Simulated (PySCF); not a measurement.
**What a change does: excited-state calculation on C$_{2}$H$_{9}$BGe**

System: C$_{2}$H$_{9}$BGe.
Method of the first run: TDDFT PBE0/def2-TZVPD, vertical, gas phase, core orbitals frozen in the response (PySCF 2.14.0).

The geometry comes from this level: PBE0-D3(BJ)/def2-SVP. Text and figures count atoms from 1; the logs count them from 0 in places.

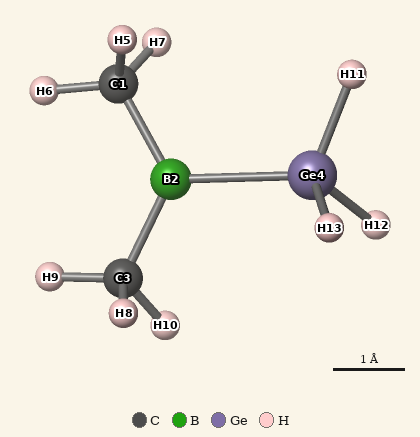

**Figure 1.** The structure (ball-and-stick view, seen at a tilt; atoms are numbered from 1 in the order of the input). Sticks mark near contacts. Bond lengths as drawn: B–C 1.56 to 1.57 Å, B–Ge 2.09 Å, C–H 1.10 to 1.11 Å and Ge–H 1.55 Å.

## The input, the first run
```
{"job": {"kind": "uv", "xc": "PBE0", "basis": "def2-TZVPD"}, "charge": 0, "multiplicity": 1}
C     -0.695574     2.009016    -0.050899
B     -0.397221     0.476481     0.050264
C     -1.509954    -0.623962     0.094146
Ge     1.590954    -0.145467     0.150450
H     -0.242717     2.533814     0.810302
H     -1.762325     2.274738    -0.108443
H     -0.173781     2.433923    -0.927905
H     -1.449412    -1.149285     1.065829
H     -2.537044    -0.248193    -0.032097
H     -1.320360    -1.412016    -0.655660
H      2.610428     1.015314     0.169813
H      1.959253    -1.043009    -1.054486
H      1.860873    -1.000831     1.410487
```

The first line tells a small driver script what to run in PySCF; the rest is the geometry in Å.

Hardware: 1 CPU thread, shared host.

## Output (the first run)
```
coarse grid: 45208 points
cycle   1  E = -2183.0401368611  dE = -6.112e-01  |g| = 7.171e-01  |ddm| = 3.101e+00
cycle   2  E = -2183.0193786806  dE =  2.076e-02  |g| = 8.139e-01  |ddm| = 1.259e+00
cycle   3  E = -2183.1047941888  dE = -8.542e-02  |g| = 2.979e-02  |ddm| = 6.409e-01
cycle   4  E = -2183.1049952950  dE = -2.011e-04  |g| = 1.503e-02  |ddm| = 5.300e-02
cycle   5  E = -2183.1050564790  dE = -6.118e-05  |g| = 3.114e-03  |ddm| = 1.871e-02
cycle   6  E = -2183.1050593021  dE = -2.823e-06  |g| = 4.340e-04  |ddm| = 3.787e-03
final grid: 95016 points
cycle   7  E = -2183.1050424944  dE = -5.948e-08  |g| = 4.037e-04  |ddm| = 1.014e-02
cycle   8  E = -2183.1050424919  dE =  2.505e-09  |g| = 4.566e-04  |ddm| = 9.122e-04
cycle   9  E = -2183.1050425397  dE = -4.774e-08  |g| = 4.588e-05  |ddm| = 3.830e-04
cycle  10  E = -2183.1050425399  dE = -2.578e-10  |g| = 5.000e-06  |ddm| = 4.562e-05
converged SCF energy = -2183.1050425399

Static polarisability (au): isotropic 76.004, principal 63.483 77.419 87.111

Singlet excitations
state   eV       nm        f      main configurations
  1   4.5958    269.8   0.00670   H->L 0.99
  2   5.9738    207.5   0.00105   H-1->L 0.77, H-3->L 0.22
  3   6.4465    192.3   0.04287   H->L+1 0.99
  4   6.6525    186.4   0.00391   H-3->L 0.77, H-1->L 0.22
  5   6.7827    182.8   0.03964   H-2->L 0.95
  6   7.3065    169.7   0.01879   H->L+2 0.91
  7   7.5981    163.2   0.00811   H->L+3 0.94
  8   7.6476    162.1   0.00274   H->L+5 0.83, H->L+4 0.13
  9   7.7921    159.1   0.03575   H->L+4 0.38, H->L+6 0.34, H-1->L+1 0.14
 10   7.8609    157.7   0.09921   H-1->L+1 0.80, H->L+4 0.11

Triplet excitations (Tamm-Dancoff, eV): 3.8276 5.4182 6.1887 6.3487
```

The second run used a changed input.

## The two runs side by side

| quantity | the first run | the second run |
| --- | --- | --- |
| outcome | converged | converged |
| total energy (hartree) | −2183.105043 | −2183.045740 |
| HOMO (eV) | −7.54 | −7.53 |
| LUMO (eV) | −1.31 | −1.30 |
| dipole moment (D) | 1.46 | 1.45 |
| lowest excitation (eV) | 4.60 | 4.61 |
| SCF iterations | 10 | 10 |
| strongest computed line (eV) | 7.86 | 7.48 |
| basis functions | 246 | 186 |
| wall time (shared host) | 34 s | 22 s |

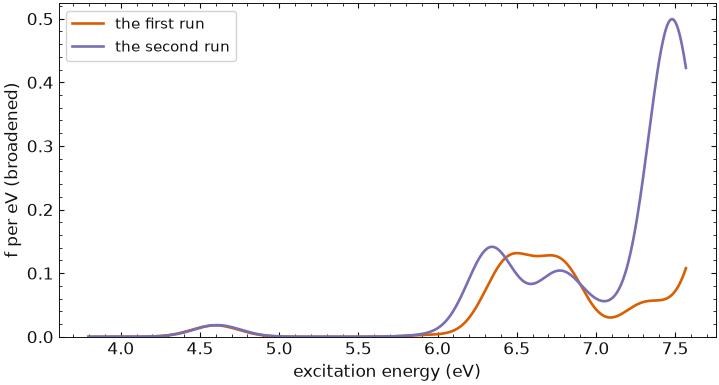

**Figure 2.** Absorption of the two runs from their computed states, each broadened by a Gaussian of 0.35 eV full width; the range ends where the shorter list of states ends.

What was changed in the input?

The change (lines with − go, lines with + come):
```diff
-"basis": "def2-TZVPD"
+"basis": "aug-cc-pVDZ"
```

The total energy of the second run is 37.2 kcal/mol higher, which measures the change of settings and not a stability. The strongest computed line goes from 7.86 to 7.48 eV (the strongest in each run, whichever transition that is). The number of SCF iterations is the same. The basis functions go from 246 to 186.

## Output (the second run)
```
coarse grid: 45208 points
cycle   1  E = -2183.0025505675  dE = -5.839e-01  |g| = 4.065e-01  |ddm| = 7.495e+00
cycle   2  E = -2182.9947596180  dE =  7.791e-03  |g| = 4.307e-01  |ddm| = 1.737e+00
cycle   3  E = -2183.0455400505  dE = -5.078e-02  |g| = 2.616e-02  |ddm| = 8.541e-01
cycle   4  E = -2183.0457420189  dE = -2.020e-04  |g| = 1.047e-02  |ddm| = 9.800e-02
cycle   5  E = -2183.0457774207  dE = -3.540e-05  |g| = 2.595e-03  |ddm| = 3.388e-02
cycle   6  E = -2183.0457795658  dE = -2.145e-06  |g| = 2.566e-04  |ddm| = 7.606e-03
final grid: 95016 points
cycle   7  E = -2183.0457404533  dE = -5.668e-08  |g| = 1.946e-04  |ddm| = 1.109e-02
cycle   8  E = -2183.0457404554  dE = -2.054e-09  |g| = 1.771e-04  |ddm| = 1.124e-03
cycle   9  E = -2183.0457404657  dE = -1.034e-08  |g| = 2.305e-05  |ddm| = 4.570e-04
cycle  10  E = -2183.0457404659  dE = -1.787e-10  |g| = 2.880e-06  |ddm| = 6.193e-05
converged SCF energy = -2183.0457404659

Static polarisability (au): isotropic 76.481, principal 63.946 77.958 87.540

Singlet excitations
state   eV       nm        f      main configurations
  1   4.6086    269.0   0.00680   H->L 0.99
  2   5.9764    207.5   0.00109   H-1->L 0.77, H-3->L 0.21
  3   6.3379    195.6   0.05177   H->L+1 0.98
  4   6.6565    186.3   0.00397   H-3->L 0.78, H-1->L 0.21
  5   6.7796    182.9   0.03381   H-2->L 0.93
  6   7.0693    175.4   0.00976   H->L+2 0.93
  7   7.1941    172.3   0.00179   H->L+3 0.94
  8   7.2539    170.9   0.00140   H->L+4 0.92
  9   7.4751    165.9   0.17117   H->L+5 0.57, H->L+7 0.28
 10   7.5686    163.8   0.01677   H->L+6 0.85

Triplet excitations (Tamm-Dancoff, eV): 3.8610 5.4232 6.1669 6.2773
```

For both runs: Spin–orbit coupling is left out, which matters for the heavy atoms.
